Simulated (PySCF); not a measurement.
# Single-point calculation, with input and output: C4H7Cl

- system: C4H7Cl
- method: revPBE/6-31G*, RKS (PySCF 2.14.0)

The geometry comes from this level: GFN2-xTB.

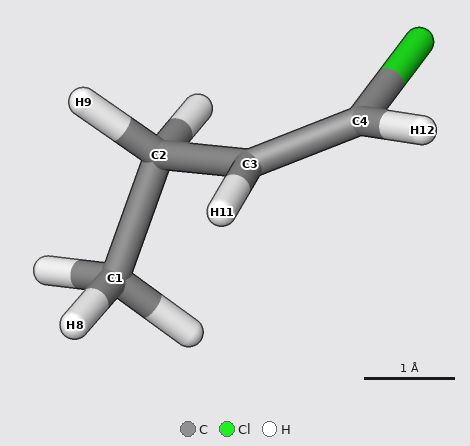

Fig. 1: The input geometry (stick view, seen at a tilt; atoms are numbered from 1 in the order of the input). Bond lengths as drawn: C–C 1.32 to 1.53 Å, C–Cl 1.73 Å and C–H 1.08 to 1.09 Å.

### The input (calc.py)
```python
from pyscf import gto, dft

mol = gto.Mole()
mol.atom = '''
C       -1.312340      -0.535830      -0.833200
C       -0.408680      -0.469350       0.397290
C        0.957370       0.011600       0.034090
C        1.585470       1.054270       0.548110
Cl       0.922690       2.059420       1.784390
H       -1.418870       0.450800      -1.277490
H       -2.299040      -0.898940      -0.556920
H       -0.893690      -1.206340      -1.580360
H       -0.324580      -1.469570       0.832450
H       -0.848250       0.191370       1.144640
H        1.466760      -0.550120      -0.737390
H        2.573180       1.362700       0.244380
'''
mol.basis = '6-31g*'
mol.charge = 0
mol.verbose = 3
mol.max_memory = 1860
mol.build()

mf = dft.RKS(mol)
mf.xc = 'revpbe'
mf.grids.level = 5
mf.conv_tol = 1e-10
mf.kernel()
if not mf.converged:
    mf = mf.newton().run(mf.mo_coeff, mf.mo_occ)

e_final = mf.e_tot
print(f'total energy: {e_final:.8f} hartree')
```

Machine: 1 thread of Arm Neoverse V2, 24 GiB of memory available, shared host.

Run as:
```bash
OMP_NUM_THREADS=1 python calc.py
```

### What the program printed
```
converged SCF energy = -616.660053367418
total energy: -616.66005337 hartree
```

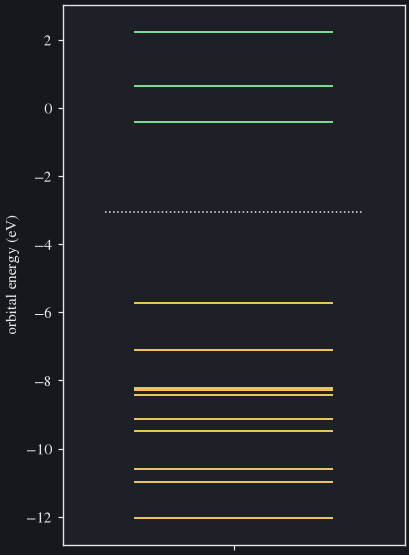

Fig. 2: Orbital energies near the frontier; the dotted line parts filled from empty levels, and levels within 0.02 eV of each other stand side by side. Highest filled −5.72 eV, lowest empty −0.41 eV, 5.31 eV apart.

### Results in brief

```json
{"quantity": "outcome", "value": "converged"}
{"quantity": "total energy", "value": "−616.660053 hartree"}
{"quantity": "basis functions", "value": "88"}
{"quantity": "HOMO", "value": "−5.72 eV"}
{"quantity": "LUMO", "value": "−0.41 eV"}
{"quantity": "dipole moment", "value": "1.62 D"}
{"quantity": "wall time", "value": "25 s"}
{"quantity": "peak memory", "value": "0.45 GiB"}
```
